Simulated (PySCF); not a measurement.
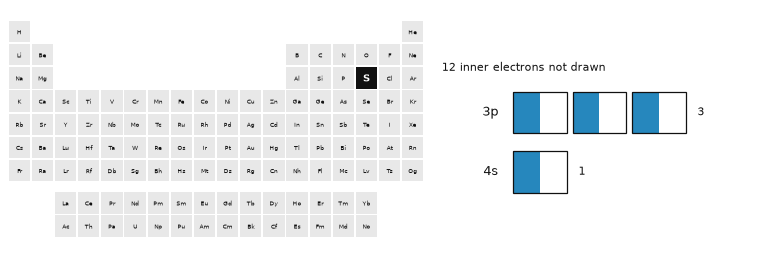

*Left, the place of sulfur in the periodic table; right, the outer shells of the nominal configuration: a box for each of the 2l + 1 orbitals, shaded by the share of the shell that is filled, with the electron count at the right.*

# Atomic calculation, with input and output: S

System: S, configuration 1s2 2s2 2p6 3s2 3p3 4s1, multiplicity 3.
Method: unrestricted PBE0, aug-cc-pV(5+d)Z, non-relativistic, point nucleus (PySCF).

**Key numbers**

| quantity | value |
| --- | --- |
| outcome | converged |
| total energy | −397.728492 hartree |
| kinetic energy | 397.424950 hartree |
| ⟨S²⟩ | 3.000 |
| SCF iterations | 6 |
| hardware | 1 CPU thread, shared host |
| CPU time | 5.7 s (integrals apart) |

**Notes**

The driver held the occupations shell by shell, and empty p levels lie below the filled 4s. This is not the ground configuration of the species. ⟨S²⟩ is 3.00 where a pure state of this multiplicity has 2.00, so the determinant is spin-contaminated.

**Input**
```python
from pyscf import gto, scf, dft, mp, cc
import basis_set_exchange as bse
mol = gto.M(atom="S 0 0 0", charge=0, spin=2, symmetry="D2h",
            basis=gto.basis.parse(bse.get_basis("aug-cc-pV(5+d)Z", elements=["S"], fmt="nwchem")))
mf = dft.UKS(mol, xc="PBE0")
mf.irrep_nelec = {'Ag': (3, 4), 'B1u': (2, 1), 'B2u': (2, 1), 'B3u': (2, 1)}
mf.kernel()
```

The script is an equivalent of what the driver set up; the driver started from orbitals of its own, so the log can be shorter than this script's would be, and it computed the properties (radii, ⟨L²⟩, response) afterwards. It held the occupations shell by shell, which the script's counts by irreducible representation don't always enforce.

**Output (extracts)**
```
damping factor = 0
level_shift factor = 0
DIIS = <class 'pyscf.scf.diis.CDIIS'>
diis_start_cycle = 1
diis_space = 10
diis_damp = 0
SCF conv_tol = 1e-09
SCF conv_tol_grad = None
number electrons alpha = 9  beta = 7
XC functionals = PBE0
    C. Adamo and V. Barone.,  J. Chem. Phys. 110, 6158 (1999)
    M. Ernzerhof and G. E. Scuseria.,  J. Chem. Phys. 110, 5029 (1999)
cycle= 1 E= -397.728478822854  delta_E= -0.00442  |g|= 0.00855  |ddm|= 3.48
cycle= 2 E= -397.72849199979  delta_E= -1.32e-05  |g|= 0.00133  |ddm|= 0.16
cycle= 3 E= -397.728492371314  delta_E= -3.72e-07  |g|= 0.000101  |ddm|= 0.0233
cycle= 4 E= -397.728492387632  delta_E= -1.63e-08  |g|= 4.06e-05  |ddm|= 0.00437
cycle= 5 E= -397.728492388949  delta_E= -1.32e-09  |g|= 1.1e-05  |ddm|= 0.00129
cycle= 6 E= -397.728492389145  delta_E= -1.96e-10  |g|= 6.56e-07  |ddm|= 0.000694
converged SCF energy = -397.728492389145  <S^2> = 3.0001804  2S+1 = 3.6056514
```

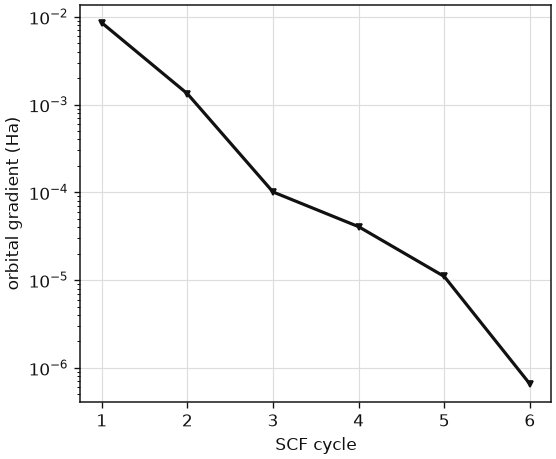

*Convergence: orbital gradient against the SCF cycle.*

The residual falls at every step. It goes from 0.0086 to 6.6×10⁻⁷ in 6 steps.

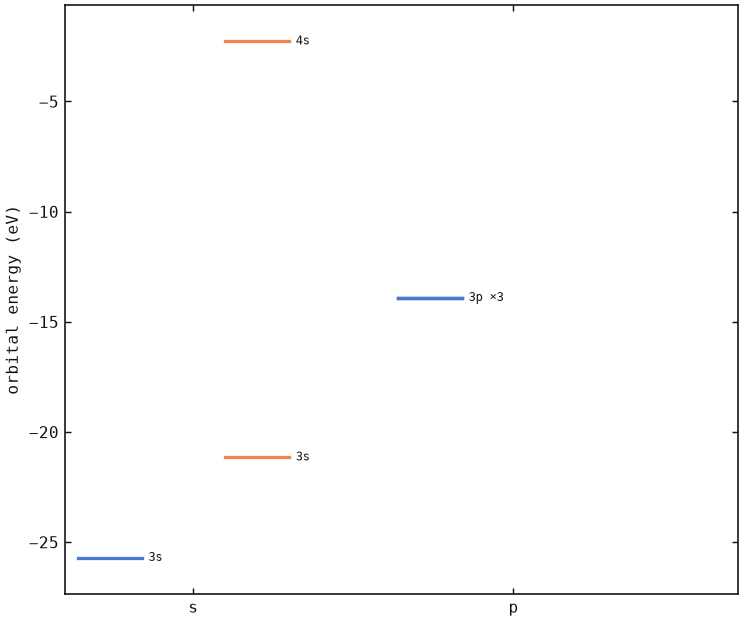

*Orbital energies of the mean field, from the top down to −25.7 eV, by angular momentum, α spin at the left of each column and β at the right; ×n counts the orbitals under one label. Empty levels that the record names by l alone aren't drawn.*

The highest filled orbital is 4s β at −2.27 eV, the lowest empty one p β at −7.96 eV.
